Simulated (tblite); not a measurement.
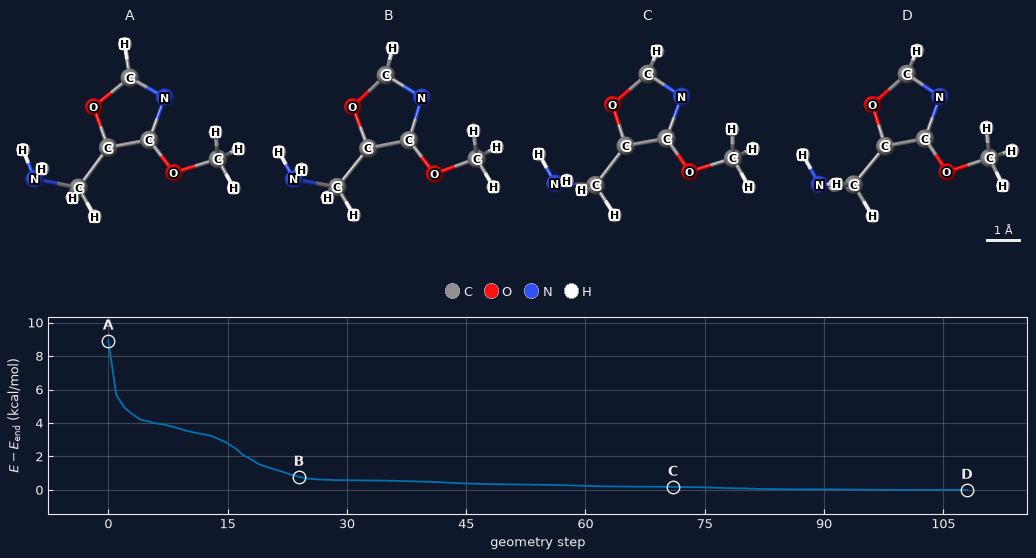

Frames of a relaxation of C5H8N2O2 (charge −1, multiplicity 2), marked on the history of the run. A ball-and-stick model, seen at a tilt.

These are results of tblite, GFN2-xTB geometry optimisation, gas phase, not measurements. 

> What happens along the run?

The energy falls by 8.92 kcal/mol in 108 geometry steps. The largest move after the best rigid fit is that of an H atom, 0.71 Å. By element the largest moves are H 0.71 Å, N 0.39 Å, O 0.23 Å, C 0.22 Å. Among the contacts that change: C–O 1.400 → 1.442 Å, C–O 1.437 → 1.398 Å, C–C 1.343 → 1.381 Å, C–O 1.363 → 1.393 Å. Bond angles that change, for instance: N–C–H 132.2° → 117.5°, H–C–H 111.8° → 107.7°, N–C–H 109.3° → 106.1°. Groups turn about C–C by about 30°. Cost: 0.69 s on 1 thread of Arm Neoverse V1, on a shared host. From step 0 to 24: an H atom moves most (0.32 Å), energy −8.14 kcal/mol. From step 24 to 71: an H atom moves most (0.39 Å), energy −0.60 kcal/mol. From step 71 to 108: an H atom moves most (0.34 Å), energy −0.18 kcal/mol.

```json
{"step": "0", "E − E(0), kcal/mol": "0.00"}
{"step": "1", "E − E(0), kcal/mol": "-3.23"}
{"step": "2", "E − E(0), kcal/mol": "-3.99"}
{"step": "3", "E − E(0), kcal/mol": "-4.38"}
{"step": "4", "E − E(0), kcal/mol": "-4.71"}
{"step": "5", "E − E(0), kcal/mol": "-4.83"}
{"step": "6", "E − E(0), kcal/mol": "-4.95"}
{"step": "7", "E − E(0), kcal/mol": "-5.02"}
{"step": "8", "E − E(0), kcal/mol": "-5.13"}
{"step": "9", "E − E(0), kcal/mol": "-5.27"}
{"step": "10", "E − E(0), kcal/mol": "-5.41"}
{"step": "15", "E − E(0), kcal/mol": "-6.14"}
{"step": "20", "E − E(0), kcal/mol": "-7.55"}
{"step": "25", "E − E(0), kcal/mol": "-8.24"}
{"step": "31", "E − E(0), kcal/mol": "-8.35"}
{"step": "36", "E − E(0), kcal/mol": "-8.38"}
{"step": "41", "E − E(0), kcal/mol": "-8.45"}
{"step": "46", "E − E(0), kcal/mol": "-8.55"}
{"step": "51", "E − E(0), kcal/mol": "-8.59"}
{"step": "56", "E − E(0), kcal/mol": "-8.63"}
{"step": "62", "E − E(0), kcal/mol": "-8.71"}
{"step": "67", "E − E(0), kcal/mol": "-8.73"}
{"step": "72", "E − E(0), kcal/mol": "-8.75"}
{"step": "77", "E − E(0), kcal/mol": "-8.80"}
{"step": "82", "E − E(0), kcal/mol": "-8.86"}
{"step": "87", "E − E(0), kcal/mol": "-8.89"}
{"step": "93", "E − E(0), kcal/mol": "-8.90"}
{"step": "98", "E − E(0), kcal/mol": "-8.92"}
{"step": "103", "E − E(0), kcal/mol": "-8.92"}
{"step": "108", "E − E(0), kcal/mol": "-8.92"}
```
